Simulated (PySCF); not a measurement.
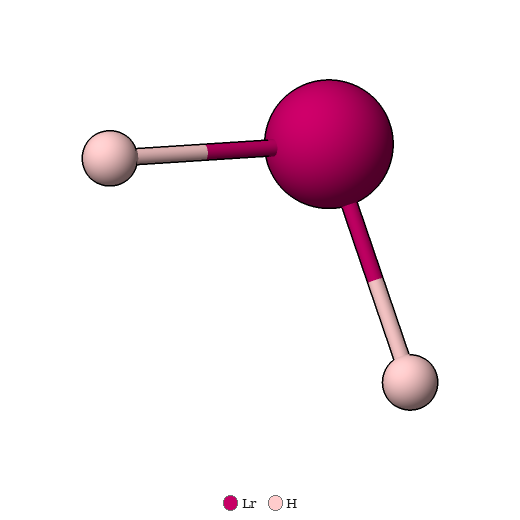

The picture shows a molecular structure as a ball-and-stick model.

Charge +1, singlet. The geometry was computed by an optimisation with PBE0/RSC97/def2-TZVP with core potentials.

Question: Count the atoms of each element.

Answer: LrH2(+), 3 atoms: 1 lawrencium and 2 hydrogen.

Question: Count the bonded pairs by element.

Answer: 2 Lr–H. Sticks follow a distance rule.

Question: What is the point group of this geometry?

Answer: C2v.

The search tried a few shapes and spins; others may lie lower.
